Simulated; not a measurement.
# F₂H₆N₂OSi₂ (SMILES N[SiH](F)O[SiH](N)F): what the fields show

Input

```
crystal:
  periodic: [false, false, false]
  atoms:
    - {symbol: N, position_ang: [-0.039094, -1.598760, 2.109700]}
    - {symbol: Si, position_ang: [0.915010, -1.097172, 0.808667]}
    - {symbol: F, position_ang: [1.298331, -2.270361, -0.207359]}
    - {symbol: O, position_ang: [0.046422, -0.016956, -0.032788]}
    - {symbol: Si, position_ang: [-0.144430, 0.835642, -1.398820]}
    - {symbol: N, position_ang: [-1.288130, 2.037705, -1.080109]}
    - {symbol: F, position_ang: [1.298392, 1.398906, -1.794535]}
    - {symbol: H, position_ang: [-1.032940, -1.725373, 2.011917]}
    - {symbol: H, position_ang: [0.342168, -2.157934, 2.854152]}
    - {symbol: H, position_ang: [2.197506, -0.559112, 1.294390]}
    - {symbol: H, position_ang: [-0.575154, 0.012059, -2.541808]}
    - {symbol: H, position_ang: [-1.320014, 2.507169, -0.190220]}
    - {symbol: H, position_ang: [-1.677767, 2.599287, -1.818389]}
basis:
  gaussian: {orbitals: def2-TZVPP}
hamiltonian: {xc: pbe0, dispersion: d4}
output: {orbitals: {seedname: orbitals}}
```

Launched as:

```sh
dft run in.yaml --threads 2 --pin off --events-out ev --progress --plain --max-ram 32768MiB --backend cpu
```

Geometry: PBE0-D4/def2-TZVP.

The calculation used RKS PBE0-D4/def2-TZVPP.

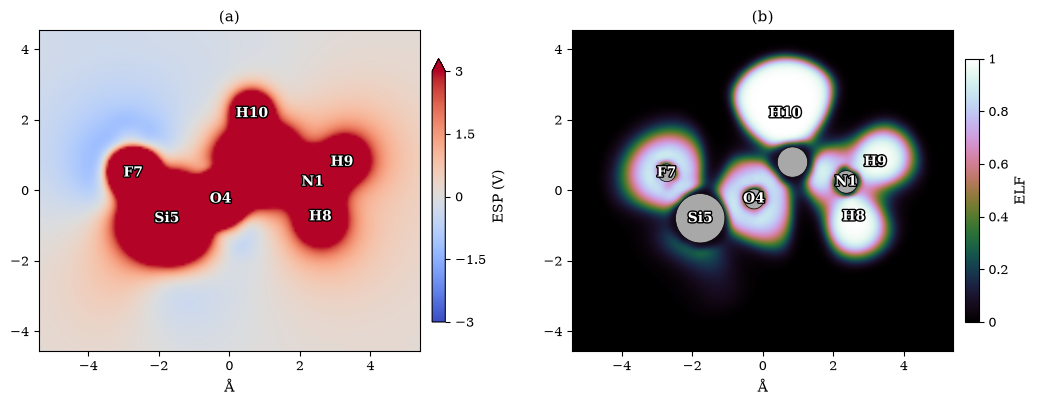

Figure 1. (a) electrostatic potential; (b) electron localisation function on the plane of atoms O4, Si5 and F7. Grey discs cover the atomic cores in the ELF map.

> What do the fields say about this system?

- The section cuts through N, O, Si, F and H sites.
- Si–F (1.60 Å): the ELF peaks at about 0.85 in the valence shell of F, 0.6 Å from its nucleus, and is about 0.45 at the midpoint.
- Si–O (1.62 Å): the ELF peaks at about 0.85 between the atoms, as expected for a short, strongly polar bond.
- N–H (1.01 Å): the ELF climbs to about 1 towards the hydrogen, as it does in any bond to H (a covalent bond by its length).
- The ELF also peaks beside O4 and F7, away from the bonds: lone-pair regions.
- In this plane, outside the dense part of the molecule, the potential is most negative (−1.2 V) near F7.

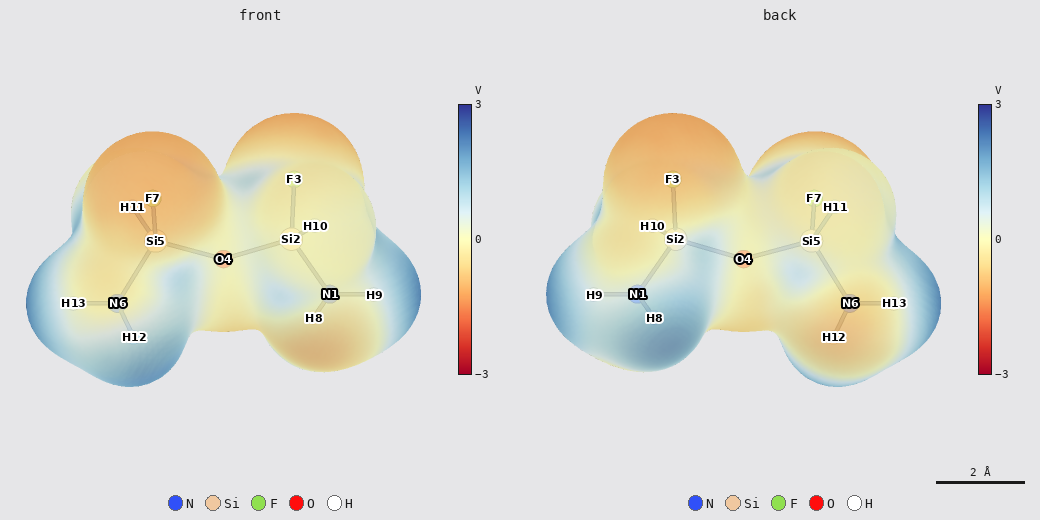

Figure 2. The electrostatic potential painted on the density surface at 0.002 e/bohr³, seen from the front and from behind; the colour scale runs from red (negative) to blue (positive).

> Describe the electrostatic potential map.

The most negative region (about −1.1 V) lies over F3 and F7, the most positive (about +2.0 V) over H8, H9, H12 and H13.

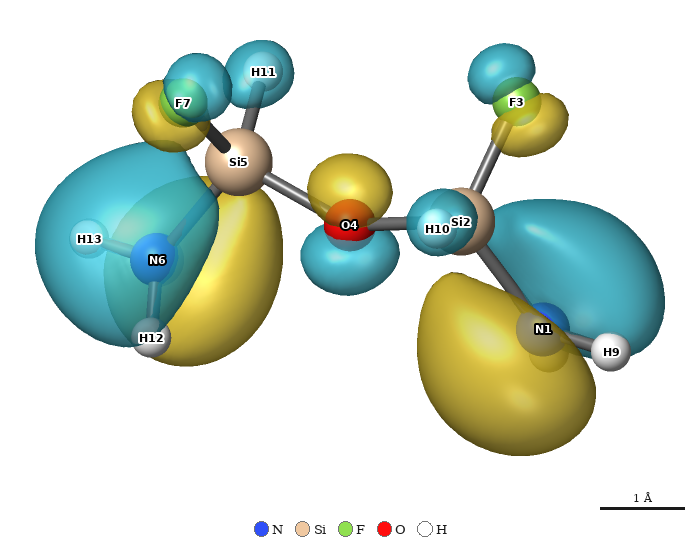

Figure 3. The HOMO at ±0.08 Å⁻³ᐟ² (yellow and cyan are the two phases), seen at a tilt.

> What is the character of this orbital?

By Hirshfeld shares it lies mainly on N1 (about 35 %) and N6 (about 35 %). Its energy is −8.03 eV.

Cost: the PBE0-D4/def2-TZVPP single point behind this (13 atoms in its input) took 19 s of wall time on 2 threads (processor not recorded). The program was a development build.
